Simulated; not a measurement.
**Run report: BH2Cl, frequency calculation**

- system: BH2Cl
- method: FCI/STO-3G, RHF

The geometry was optimised with FCI/STO-3G. Figures and captions count atoms from 1; the log counts them from 0 in places.

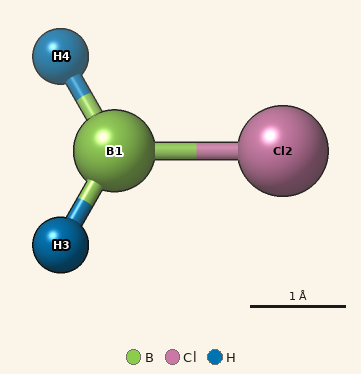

Figure 1. The input geometry (ball-and-stick view, seen at a tilt; atoms are numbered from 1 in the order of the input).

Input file
```yaml
crystal:
  periodic: [false, false, false]
  atoms:
    - {symbol: B, position_ang: [-0.122698, 0.023363, -0.078481]}
    - {symbol: Cl, position_ang: [1.392415, -0.402978, 0.735964]}
    - {symbol: H, position_ang: [-1.112755, -0.550658, 0.229936]}
    - {symbol: H, position_ang: [-0.101462, 0.869973, -0.907719]}
basis:
  gaussian:
    orbitals: STO-3G
    fitting:
      mean_field: def2-universal-jkfit
      correlation: def2-TZVP-rifit.json
hamiltonian:
  pseudopotentials:
    relativity: none
correlation:
  method: fci
accuracy: high
scf:
  omitted_lower_state_checks: [orbital_swaps]
phonons:
  temperatures:
    t_min: 100
    t_max: 600
    t_step: 100
```

Machine: 1 thread of AMD EPYC (Zen 3), 128 GiB of memory available, shared host.

Launch command:
```bash
dft run in.yaml --threads 1 --pin off --max-ram 2610MiB --events-out events.jsonl --progress --plain --runs-dir runs
```

What the program printed
```
Functional definition: HF
  name "HF"
  exchange = exact_x
  correlation = 0
these checks for a lower state are left out or cut short: cluster_reference, orbital_swaps
239 factors; integrals over basis functions are off by at most 9.1e-3 eV
219 factors; integrals over basis functions are off by at most 3.8e-1 eV
mean field evaluation 1: about -13063.6410 eV, gradient 1.7e1 eV
mean field evaluation 2: about -13064.9482 eV, gradient 3.6e0 eV
mean field evaluation 4: about -13065.0049 eV, gradient 7.9e-2 eV
mean field -13065.00501337 eV, -480.1300784630 hartree, gradient 1.1e-8 eV, S^2 0.000000; 0 other end points of the search recorded, 0 dependent functions left out
6 core orbitals not correlated: weight in the atoms' cores, before any rotation towards them, 1.000 or more for the frozen orbitals, at most 0.000 for the correlated occupied ones
reference -13065.00501337 eV, -480.1300784630 hartree; 6, 6 occupied and 4, 4 virtual orbitals, 219 factors
state -13066.66159347 eV, -480.1909566586 hartree
the calculation of the forces begins
mean field evaluation 8: about -13065.0050 eV, gradient 1.1e-8 eV
these checks for a lower state are left out or cut short: starts, cluster_reference, orbital_swaps, neighbouring_geometries, increment
239 factors; integrals over basis functions are off by at most 9.1e-3 eV
219 factors; integrals over basis functions are off by at most 3.8e-1 eV
mean field -13065.00353405 eV, -480.1300240990 hartree, gradient 1.3e-8 eV, S^2 0.000000; 0 other end points of the search recorded, 0 dependent functions left out
[... from here on the field's lines of each further geometry are left out, up to the last ...]
6 core orbitals not correlated: weight in the atoms' cores, before any rotation towards them, 1.000 or more for the frozen orbitals, at most 0.000 for the correlated occupied ones
reference -13065.00637913 eV, -480.1301286537 hartree; 6, 6 occupied and 4, 4 virtual orbitals, 219 factors
state -13066.66154381 eV, -480.1909548336 hartree
the calculation of the forces begins
these checks for a lower state are left out or cut short: starts, cluster_reference, orbital_swaps, neighbouring_geometries, increment
239 factors; integrals over basis functions are off by at most 9.1e-3 eV
219 factors; integrals over basis functions are off by at most 3.8e-1 eV
mean field -13065.00353878 eV, -480.1300242729 hartree, gradient 4.6e-9 eV, S^2 0.000000; 0 other end points of the search recorded, 0 dependent functions left out
6 core orbitals not correlated: weight in the atoms' cores, before any rotation towards them, 1.000 or more for the frozen orbitals, at most 0.000 for the correlated occupied ones
reference -13065.00353878 eV, -480.1300242729 hartree; 6, 6 occupied and 4, 4 virtual orbitals, 219 factors
state -13066.66154280 eV, -480.1909547965 hartree
the calculation of the forces begins
Total energy: -13066.66159347 eV, -480.1909566586 hartree
Atom 0 at    -0.122698     0.023363    -0.078481 Å, force    -0.000262    -0.000041    -0.000284 eV/Å
Atom 1 at     1.392415    -0.402978     0.735964 Å, force    -0.000026     0.000035     0.000021 eV/Å
Atom 2 at    -1.112755    -0.550658     0.229936 Å, force     0.000223     0.000114     0.000043 eV/Å
Atom 3 at    -0.101462     0.869973    -0.907719 Å, force     0.000065    -0.000108     0.000221 eV/Å
Dipole moment:    -0.194447     0.054720    -0.104518 e Å
Vibrations: 917.50 957.48 1051.15 1372.55 2949.61 3107.91 cm⁻¹, zero-point energy 0.642002 eV
Checks for a lower state left out: cluster_reference, orbital_swaps
```

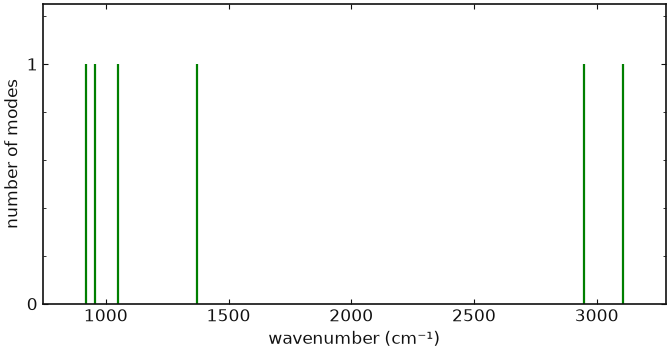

Figure 2. Harmonic vibrational wavenumbers from the force constants; neighbouring modes closer than 10 cm⁻¹ are counted in one stick. 6 modes from 918 to 3108 cm⁻¹, none imaginary.

Results in brief

| quantity | value |
| --- | --- |
| outcome | converged |
| total energy | −480.190957 hartree |
| SCF energy | −480.130078 hartree |
| correlation energy | −0.060878 hartree |
| basis functions | 16 |
| largest force | 0.000 eV/Å |
| SCF solution under orbital rotations | stable |
| zero-point energy | 0.023593 hartree |
| wavenumbers, lowest and highest | 918 and 3108 cm⁻¹ |
| wall time | 14 s |
| peak memory | 0.23 GiB |
